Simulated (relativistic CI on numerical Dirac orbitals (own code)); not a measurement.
## Relativistic CI calculation, with input and output: Os³⁺

Os³⁺. Computed at this level: Dirac-Coulomb-Breit CI, KLI orbitals optimised for each configuration, model QED (radiative potential, 1s self-energy scaled to tabulated hydrogen-like ionisation energies), valence Slater integrals scaled by 0.8, multiplet model of photoemission in the sudden approximation in a parametric crystal field (relativistic CI on numerical Dirac orbitals, in-house).

### Input file
```
atom Os  Z=76  charge=3  electrons=73
nucleus A=192  rms_radius_fm=5.4126
hamiltonian dirac-coulomb  breit=on  qed=on  c_scale=1
orbitals kli  potential=per-configuration
slater_scale 0.8
correlation none
mixing on
configurations
  [Xe] 4f14 5d5
  [Xe] 4f14 5d4
end
photoemission 5d valence T=300 lorentz=0.42 gauss=0.5
crystal_field D3d 10Dq=28150 Dsigma=720 Dtau=80
```

The program writes its results to a structured record and prints no log; tables and figures of this report are taken from that record.

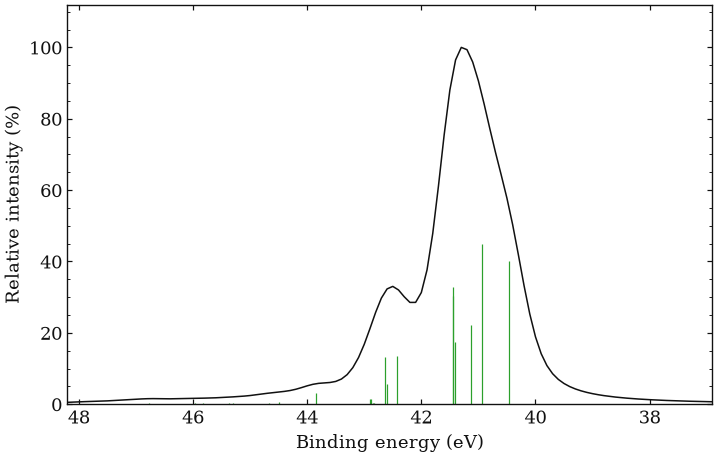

Figure 1. 5d valence photoemission of Os³⁺, [Xe] 4f¹⁴ 5d⁵, in a field of D3d symmetry with 10Dq = 28,150, Dσ = 720, Dτ = 80 cm⁻¹. Sticks are the strongest transitions, on a scale of their own. Multiplet model: relativistic Dirac–Coulomb–Breit theory, one configuration a step, Slater integrals scaled by 0.8, 300 K, Voigt broadening (Lorentzian 0.42 eV, Gaussian 0.5 eV full widths), computed with a radial Dirac CI code. The main maxima lie at 41.3 eV (100) and 42.5 eV (33), heights in % of the largest; the centroid is at 41.5 eV. The ground state has S = 0.63.

### Summary

| quantity | value |
| --- | --- |
| outcome | converged |
| hardware | 1 CPU thread, shared host |

### Notes

Limits: free-ion energies without screening by ligands, so binding energies differ from solids by tens of eV.
